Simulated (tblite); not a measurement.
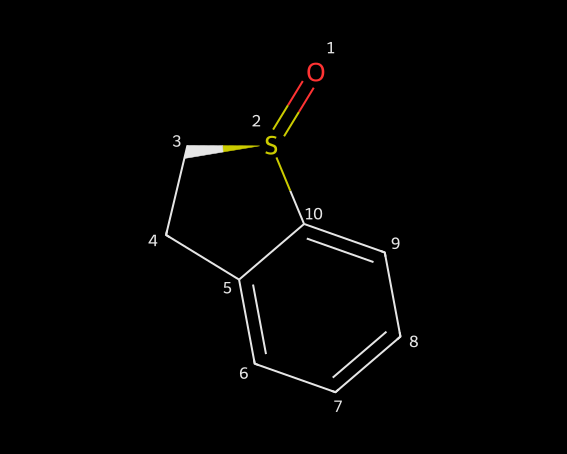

Skeletal drawing with numbered atoms; wedges and dashes mark any stereocentres. The configuration is that of a computed structure (GFN2-xTB).

> What are the Cahn–Ingold–Prelog descriptors?

S2: R.
